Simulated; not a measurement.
**ErAlF2: what a guessed cell relaxes into**

Aim: relax a trial structure of ErAlF2 and see where it ends.

Computed with an electronic-structure code (DFT PBE, scalar-relativistic, plane waves, PAW; 4f electrons in the core of a trivalent norm-conserving potential, unless a step's input says otherwise).

**1. The starting structure**

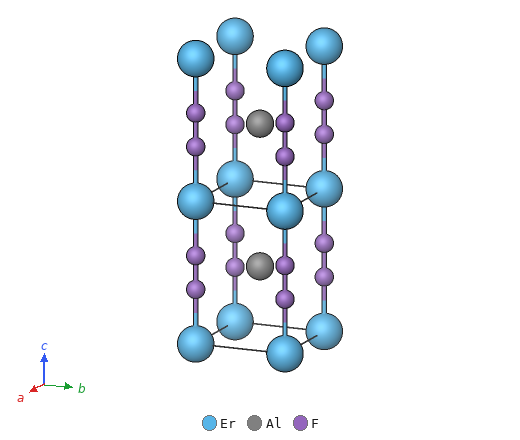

Start, viewed slightly off an axis; erbium blue, aluminium grey, fluorine purple. 1×1×2 cells are drawn. Atoms on the faces are drawn again on the opposite ones.

As a file:

```xyz
4
Lattice="3.6994 0.0000 0.0000 0.0000 3.6994 0.0000 0.0000 0.0000 5.5865" Properties=species:S:1:pos:R:3 pbc="T T T"
Er    0.0000    0.0000    0.0000
Al    1.8497    1.8497    2.7933
F     0.0000    0.0000    2.1327
F     0.0000    0.0000    3.4539
```

Recipe of the guess: random cell by space group and Wyckoff sites (P4/mmm, No. 123). Lengths come from tabulated atomic sizes and are only a guess.

**2. The guess as it stands, on a coarse mesh**

File input.yaml:

```yaml
crystal:
  lattice:
    - [3.69938786, 0.0, 0.0]
    - [0.0, 3.69938786, 0.0]
    - [0.0, 0.0, 5.58653632]
  atoms:
    - { symbol: Er, position: [0.0, 0.0, 0.0] }
    - { symbol: Al, position: [0.5, 0.5, 0.5] }
    - { symbol: F, position: [0.0, 0.0, 0.38175086] }
    - { symbol: F, position: [0.0, 0.0, 0.61824914] }
basis:
  ecutwfc: 770
kpoints:
  mp_grid: { grid: [6, 6, 4] }
hamiltonian:
  xc: pbe
  pseudopotentials:
    kind: paw
    paw: { Er: "pseudopotentials/pbe/nc/lanthanide_3plus/Er.nc.paw" }
scf:
  occupations: { method: gaussian, width: 0.1 }
  lower_state_search: "off"
output:
  forces: true
  stress: true
  eigenvalues: true
```

Started as:

```console
> dft run input.yaml --threads 1 --pin off --max-ram 2560MiB --backend cpu --events-out ev --progress --plain --runs-dir out
```

The program printed, shortened:

```text
Warning: RAYON_NUM_THREADS=1 ignored (pool sized by the plan → 1); use --threads N
Er: read from a norm-conserving record beside PAW files; such a site has no one-centre terms, and under a hybrid no exact exchange with its core (scaled_semilocal), whatever hamiltonian.pseudopotentials.frozen_core_exchange says
[...]
Pseudopotentials: kind: paw
Pseudopotential: Er, nc, valence charge 11, recommended cutoff 761.918815 eV (normal), <dir>
Pseudopotential: Al, paw, valence charge 3, recommended cutoff 420 eV (normal), Al.paw
Pseudopotential: F, paw, valence charge 7, recommended cutoff 420 eV (normal), F.paw
Functional definition: PBE
[...]
Crystal: 4 atoms, lattice volume = 76.454 Å³
[...]
E sigma→0 (E₀):  -3374.255609 eV
Entropy (-TS):   -0.023386 eV (-5.847 meV/atom)
Fermi energy:    7.566642 eV
[...]
--- Forces (eV/Å), atoms counted from 1 ---
  atom   1  Er    -0.00000000     0.00000000     0.00000000
  atom   2  Al     0.00000000    -0.00000000     0.00000000
  atom   3  F      0.00000000     0.00000000   -28.76775540
  atom   4  F      0.00000000     0.00000000    28.76775540
[...]
--- Stress (GPa, compression-positive) ---
        4.259125       0.000000       0.000000
        0.000000       4.259125       0.000000
        0.000000       0.000000      83.164817
  P = ⅓ Tr σ = 30.5610 GPa (305.610 kbar)
--- Band table (eV; the first three rows and the last of 30) ---
  k-point 0: bands = ["-44.1710", "-23.1883", "-19.0371", "-17.9100", "-17.9100", "-14.8053", "-5.1213", "-2.2555", "-2.2555", "1.7155", "1.8999", "1.8999", "5.8823", "6.9573", "7.4165", "8.7254", "11.3305", "11.3305"]
[...]
```

Run time: 11 s. Hardware: 1 thread of Intel Xeon at 2.70GHz, shared host; peak memory 0.42 GiB.

Read-out: pressure 30.6 GPa, largest force 28.77 eV/Å, gap on this mesh none (metal). A cheap, loose relaxation comes first.

(Part 1 of 3 ends here.)
